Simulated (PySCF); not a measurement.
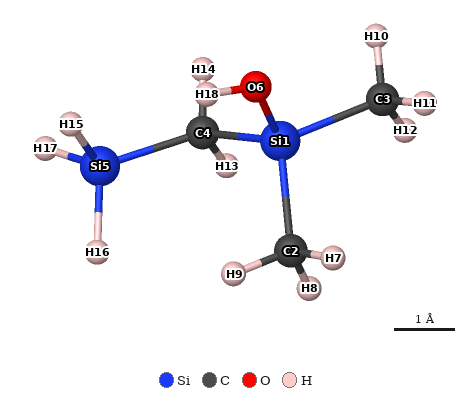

*The input geometry (ball-and-stick view, seen at a tilt; atoms are numbered from 1 in the order of the input).*

Bond lengths as drawn: C–H 1.07 to 1.10 Å, C–Si 1.86 to 1.93 Å, H–O 0.95 Å, H–Si 1.46 to 1.48 Å and O–Si 1.64 Å.

Run report: C3H12OSi2, geometry relaxation

The run: geometry relaxation of C3H12OSi2. Method and program: PBE0-D3(BJ)/def2-SVP geometry optimisation, gas phase (PySCF 2.14.0).

Input file:
```
{"job": {"xc": "PBE0", "basis": "def2-SVP", "d3": "d3bj", "grid": 2, "kind": "geom", "shake": 0.01}, "charge": 0, "multiplicity": 1}
Si    -0.666683    -0.079620     0.176012
C     -0.817849     1.445000    -0.992375
C     -2.104775    -1.298276    -0.169370
C      1.060905    -0.871093    -0.026956
Si     2.518656     0.209157     0.379030
O     -0.941192     0.393216     1.726109
H     -1.767193     1.936842    -0.892300
H     -0.679627     1.170128    -2.035416
H     -0.048102     2.192014    -0.746894
H     -2.032774    -2.140145     0.531776
H     -3.064924    -0.834004    -0.021200
H     -2.030122    -1.683972    -1.165921
H      1.109496    -1.229578    -1.052685
H      1.042172    -1.753423     0.622814
H      2.386504     0.755324     1.746909
H      2.622282     1.348526    -0.544718
H      3.756888    -0.563083     0.321194
H     -0.362436     1.008628     2.169906
```

The first line tells a small driver script what to run in PySCF; the rest is the geometry in Å.

Command:
```bash
OMP_NUM_THREADS=1 python <driver script> task.json out
```

The program's output:
```
step   0  E = -775.03260061  max force = 0.030632
step   1  E = -775.03808615  max force = 0.005674
step   2  E = -775.03884842  max force = 0.002601
step   3  E = -775.03908597  max force = 0.001299
step   4  E = -775.03914016  max force = 0.000888
step   5  E = -775.03917586  max force = 0.000425
step   6  E = -775.03919936  max force = 0.000680
step   7  E = -775.03923917  max force = 0.001036
step   8  E = -775.03927190  max force = 0.000895
step   9  E = -775.03928869  max force = 0.000430
step  10  E = -775.03929297  max force = 0.000131
optimisation converged
```

Trajectory as extended XYZ (Å, eV, eV/Å), 6 of the 11 frames kept, from step=0 to step=10:
```
18
Properties=species:S:1:pos:R:3:forces:R:3 step=0 energy=-21089.71127
Si   -0.6667   -0.0796    0.1760   -0.5453   0.1678  -1.4240
C    -0.8178    1.4450   -0.9924    0.9861  -0.8428   0.7635
C    -2.1048   -1.2983   -0.1694    1.5752   0.3405   0.9607
C     1.0609   -0.8711   -0.0270   -1.1404   0.3555   0.3379
Si    2.5187    0.2092    0.3790   -0.3416  -0.1328   0.0509
O    -0.9412    0.3932    1.7261   -0.2632  -0.0169   0.8635
H    -1.7672    1.9368   -0.8923   -0.9370   0.3090   0.1365
H    -0.6796    1.1701   -2.0354    0.0617  -0.1510  -0.4759
H    -0.0481    2.1920   -0.7469    0.1116   0.0310  -0.0032
H    -2.0328   -2.1402    0.5318   -0.0015  -0.1281   0.0569
H    -3.0649   -0.8340   -0.0212   -0.6761   0.4823   0.0526
H    -2.0301   -1.6840   -1.1659   -0.0416  -0.3977  -1.0230
H     1.1095   -1.2296   -1.0527    0.1831  -0.1835  -0.5351
H     1.0422   -1.7534    0.6228    0.1826  -0.2402   0.1657
H     2.3865    0.7553    1.7469   -0.0555   0.1512   0.3541
H     2.6223    1.3485   -0.5447    0.0262   0.3566  -0.3195
H     3.7569   -0.5631    0.3212    0.6332  -0.2956  -0.0228
H    -0.3624    1.0086    2.1699    0.2425   0.1951   0.0612
18
Properties=species:S:1:pos:R:3:forces:R:3 step=2 energy=-21089.88128
Si   -0.6981    0.0863    0.1478    0.0239  -0.1337  -0.0078
C    -0.4568    1.5906   -0.9427   -0.1010   0.0501  -0.0307
C    -2.2180   -0.8825   -0.3362   -0.0490   0.0046   0.0632
C     0.7961   -1.0624    0.0276    0.0308   0.0495  -0.0285
Si    2.4410   -0.2928    0.4940   -0.0200   0.0715  -0.0018
O    -0.9456    0.5474    1.7403   -0.0255  -0.0079   0.0036
H    -1.3679    2.2108   -0.9179    0.0288   0.0076  -0.0119
H    -0.2766    1.3025   -1.9908    0.0169  -0.0121   0.0047
H     0.3861    2.2217   -0.6207    0.0230  -0.0191   0.0120
H    -2.3090   -1.7689    0.3114   -0.0196  -0.0025  -0.0145
H    -3.1414   -0.2924   -0.2276    0.0323   0.0248  -0.0063
H    -2.1514   -1.2303   -1.3788    0.0074   0.0071  -0.0088
H     0.8553   -1.4398   -1.0092    0.0337   0.0099   0.0063
H     0.6086   -1.9369    0.6746    0.0023   0.0091   0.0117
H     2.3712    0.2523    1.8897    0.0048   0.0054  -0.0083
H     2.7532    0.8543   -0.4175    0.0127  -0.0148   0.0121
H     3.5906   -1.2468    0.4338   -0.0220  -0.0434   0.0021
H    -0.2663    1.0941    2.1441    0.0205  -0.0060   0.0027
18
Properties=species:S:1:pos:R:3:forces:R:3 step=4 energy=-21089.88922
Si   -0.7012    0.0640    0.1397   -0.0066   0.0095  -0.0056
C    -0.4720    1.5750   -0.9490   -0.0002  -0.0078   0.0095
C    -2.2415   -0.8778   -0.3310    0.0347  -0.0339  -0.0047
C     0.8155   -1.0503    0.0141   -0.0456   0.0322  -0.0081
Si    2.4464   -0.2653    0.5024    0.0180  -0.0340   0.0076
O    -0.9350    0.5129    1.7383   -0.0021   0.0190   0.0153
H    -1.3715    2.2097   -0.9244   -0.0024   0.0043   0.0004
H    -0.2906    1.2835   -1.9960    0.0021   0.0009  -0.0046
H     0.3834    2.1893   -0.6249   -0.0003   0.0007  -0.0067
H    -2.3609   -1.7680    0.3058   -0.0088   0.0054   0.0002
H    -3.1385   -0.2515   -0.2115   -0.0026   0.0138   0.0014
H    -2.1922   -1.2123   -1.3792   -0.0101  -0.0015  -0.0027
H     0.9023   -1.4293   -1.0195    0.0064   0.0020  -0.0044
H     0.6395   -1.9252    0.6641    0.0212  -0.0154  -0.0051
H     2.3594    0.2951    1.8904   -0.0071   0.0095  -0.0002
H     2.7963    0.8649   -0.4136   -0.0026  -0.0013  -0.0106
H     3.5730   -1.2496    0.4744    0.0015   0.0105   0.0122
H    -0.2415    1.0423    2.1419    0.0045  -0.0139   0.0060
18
Properties=species:S:1:pos:R:3:forces:R:3 step=6 energy=-21089.89083
Si   -0.7015    0.0581    0.1357    0.0023   0.0148   0.0283
C    -0.4784    1.5717   -0.9505    0.0161  -0.0029  -0.0037
C    -2.2459   -0.8783   -0.3306   -0.0067   0.0124  -0.0126
C     0.8202   -1.0462    0.0026    0.0277  -0.0350   0.0162
Si    2.4449   -0.2565    0.5074   -0.0127   0.0144  -0.0092
O    -0.9258    0.4978    1.7395   -0.0113   0.0079  -0.0240
H    -1.3740    2.2118   -0.9209   -0.0024  -0.0033   0.0034
H    -0.3025    1.2806   -1.9990   -0.0082   0.0009   0.0018
H     0.3826    2.1812   -0.6320   -0.0036   0.0031   0.0011
H    -2.3787   -1.7661    0.3062    0.0058   0.0006   0.0078
H    -3.1316   -0.2358   -0.2063   -0.0049  -0.0126  -0.0019
H    -2.2093   -1.2103   -1.3801    0.0041  -0.0001   0.0043
H     0.9205   -1.4226   -1.0309   -0.0128   0.0147  -0.0044
H     0.6545   -1.9266    0.6488   -0.0061  -0.0036  -0.0140
H     2.3276    0.3360    1.8803   -0.0006   0.0051  -0.0016
H     2.8129    0.8536   -0.4266    0.0056  -0.0054  -0.0010
H     3.5713   -1.2400    0.5274    0.0009  -0.0020   0.0074
H    -0.2160    0.9990    2.1507    0.0067  -0.0091   0.0022
18
Properties=species:S:1:pos:R:3:forces:R:3 step=8 energy=-21089.89281
Si   -0.7001    0.0554    0.1334    0.0037  -0.0174   0.0092
C    -0.4819    1.5734   -0.9465    0.0026   0.0068  -0.0117
C    -2.2442   -0.8810   -0.3335   -0.0393   0.0409   0.0064
C     0.8241   -1.0453   -0.0111    0.0460  -0.0379   0.0232
Si    2.4373   -0.2418    0.5095   -0.0128   0.0300  -0.0136
O    -0.9193    0.4833    1.7406   -0.0064   0.0011  -0.0145
H    -1.3759    2.2151   -0.9029    0.0017  -0.0030   0.0036
H    -0.3210    1.2868   -1.9986   -0.0045   0.0007   0.0038
H     0.3834    2.1808   -0.6359    0.0000  -0.0016   0.0058
H    -2.3802   -1.7631    0.3105    0.0125  -0.0085  -0.0020
H    -3.1293   -0.2363   -0.2119    0.0028  -0.0151  -0.0041
H    -2.2107   -1.2179   -1.3813    0.0142  -0.0058   0.0020
H     0.9306   -1.4075   -1.0489   -0.0129   0.0163  -0.0036
H     0.6631   -1.9356    0.6225   -0.0147   0.0065  -0.0062
H     2.2722    0.4242    1.8444    0.0039   0.0008  -0.0021
H     2.8443    0.8170   -0.4667    0.0039  -0.0043   0.0041
H     3.5591   -1.2233    0.6277   -0.0032  -0.0102   0.0015
H    -0.1805    0.9233    2.1707    0.0023   0.0007  -0.0017
18
Properties=species:S:1:pos:R:3:forces:R:3 step=10 energy=-21089.89338
Si   -0.7011    0.0549    0.1355    0.0001  -0.0062  -0.0067
C    -0.4818    1.5758   -0.9404   -0.0041   0.0001  -0.0010
C    -2.2419   -0.8845   -0.3372   -0.0035   0.0029   0.0059
C     0.8244   -1.0455   -0.0092   -0.0034   0.0059   0.0037
Si    2.4356   -0.2350    0.5055    0.0028  -0.0009  -0.0002
O    -0.9246    0.4823    1.7415    0.0008  -0.0029   0.0063
H    -1.3757    2.2171   -0.8908    0.0013   0.0013   0.0011
H    -0.3244    1.2940   -1.9942    0.0010   0.0013  -0.0003
H     0.3839    2.1815   -0.6277    0.0017  -0.0015   0.0006
H    -2.3714   -1.7677    0.3070    0.0008  -0.0024  -0.0037
H    -3.1340   -0.2491   -0.2225    0.0013   0.0002  -0.0010
H    -2.1967   -1.2248   -1.3835    0.0023  -0.0010  -0.0014
H     0.9259   -1.4008   -1.0497   -0.0001  -0.0004  -0.0011
H     0.6611   -1.9374    0.6208    0.0025  -0.0003   0.0006
H     2.2647    0.4623    1.8237   -0.0002   0.0010  -0.0006
H     2.8560    0.7986   -0.4909   -0.0005  -0.0005  -0.0010
H     3.5505   -1.2204    0.6564   -0.0010  -0.0005   0.0005
H    -0.1796    0.9059    2.1777   -0.0018   0.0038  -0.0017
```

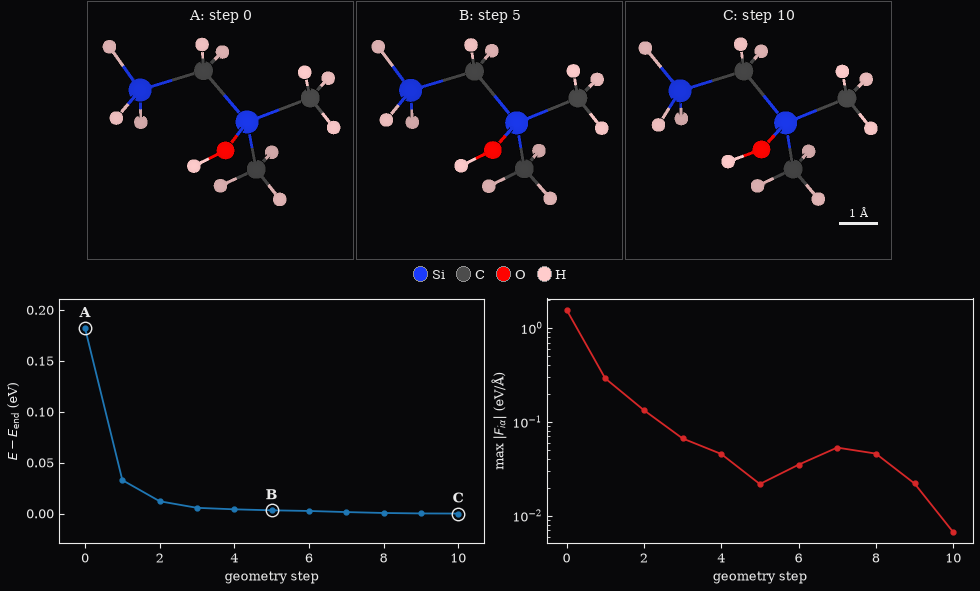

*Frames of the relaxation (ball-and-stick view, seen at a tilt) above the curves, on which the letters mark them (steps are counted from 0).*

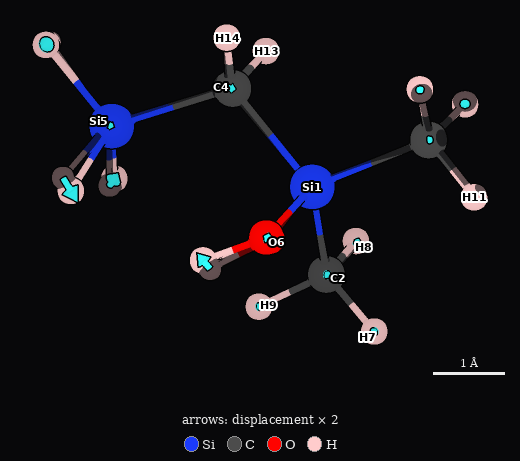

*Start (faint) and end (solid) with the displacements as teal arrows, magnified 2 times (ball-and-stick view, seen at a tilt). The two geometries are laid on each other by the best rigid fit.*

Over 10 geometry steps the energy falls by 0.182 eV. Largest force component: 1.6 eV/Å at the start, 0.0067 eV/Å at the end. The largest move after the best rigid fit is that of H15, 0.23 Å. Largest moves by element: H 0.23 Å, O 0.07 Å, C 0.07 Å, Si 0.06 Å. Among the contacts that change: Si1–C3 1.916 → 1.865 Å, Si1–C2 1.927 → 1.876 Å, Si5–H17 1.460 → 1.496 Å, Si1–O6 1.644 → 1.677 Å. Among the angles that change: Si1–O6–H18 121.5° → 116.3°, Si1–C4–H13 106.1° → 109.5°, Si1–C4–H14 104.8° → 107.9°. (Atoms are counted from 1 in the order of the input.)

Results in brief:

| quantity | value |
| --- | --- |
| outcome | converged |
| total energy | −775.039293 hartree |
| dipole moment | 0.95 D |
| point group | C1 |
| hardware | 1 CPU thread, shared host |
| wall time | 2.8 min |
| peak memory | 0.76 GiB |

Hardware used: one thread of Arm Neoverse V1. The machine was shared with other jobs.
